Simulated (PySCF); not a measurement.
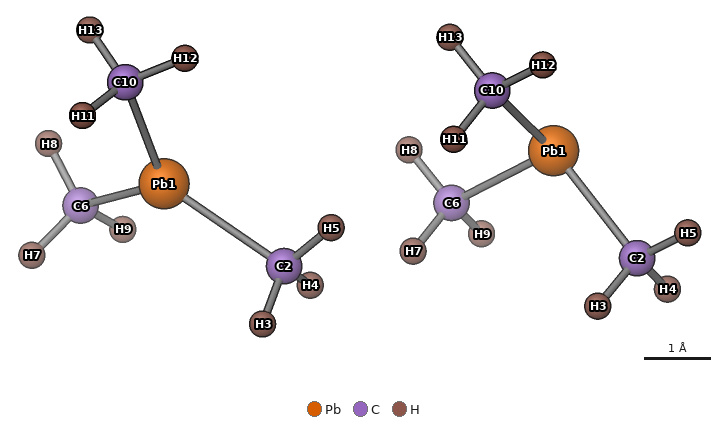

Two geometries of C$_{3}$H$_{9}$Pb (charge +1), drawn at one scale. One is the start of a relaxation, the other its converged end. Style: ball-and-stick. Shown from a free direction.

Computed with RKS B3LYP, Pb def2-SVP with ECP60, C def2-SVP, H def2-SVP; non-relativistic Hamiltonian with scalar-relativistic core potentials; density fitting in PySCF 2.14.0. Settings: symmetry kept (C3v).

Q: Which of the two is the end point?

A: The left one is the relaxed one. Over 10 geometry steps the energy falls by 0.915 eV. The largest force component goes from 2 to 0.015 eV/Å. The atom that moves furthest after the best rigid fit is Pb1 (0.75 Å). Largest moves by element: Pb 0.75 Å, H 0.51 Å, C 0.20 Å. Some distances before and after: Pb1–C10 2.185 → 2.252 Å, C10–H11 1.090 → 1.101 Å. Among the angles between lasting bonds that change: C2–Pb1–C6 108.9° → 120.0°, Pb1–C10–H11 109.5° → 106.4°, H12–C10–H13 109.5° → 112.3°. Cost: 45 s on 2 threads of Intel(R) Xeon(R) 6975P-C (Granite Rapids) (shared host), peak memory 1.5 GiB.
